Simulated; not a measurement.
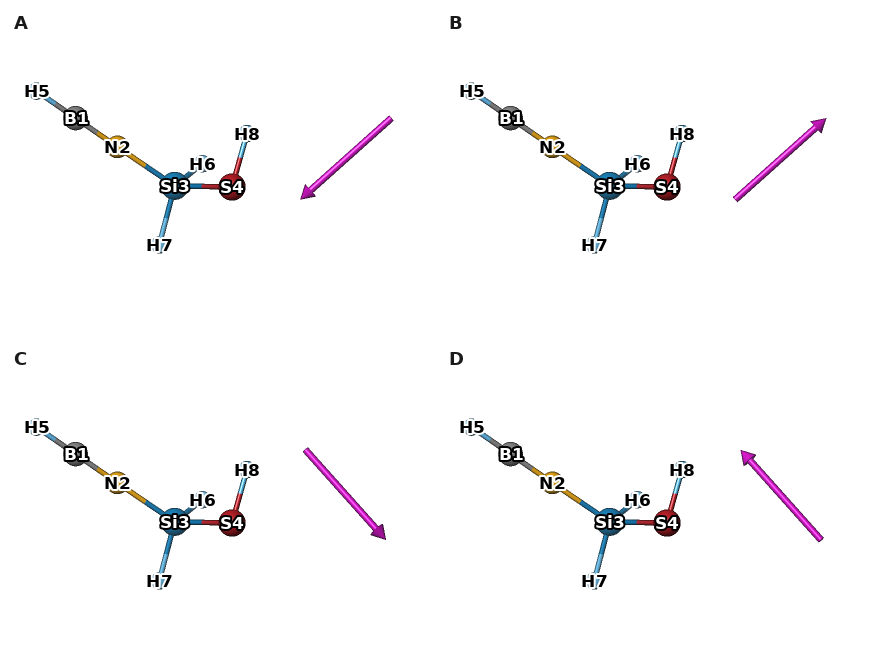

The same molecule four times, each with an arrow. Computed geometry: PBE0-D4/def2-TZVP optimisation. No frequency run is at hand to confirm it as a minimum. Properties computed with RKS PBE0-D4/def2-TZVP.

Which arrow points along the dipole moment, from the negative to the positive end?

D. The dipole moment is 2.11 D; it points from the side of S4 to the side of H5 (the outermost atoms at the two ends).

Run time: the PBE0-D4/def2-TZVP relaxation behind this (8 atoms in its input) took 54 s of wall time on 2 threads of Intel Xeon Platinum 8259CL. The host was shared, and the program was a development build.
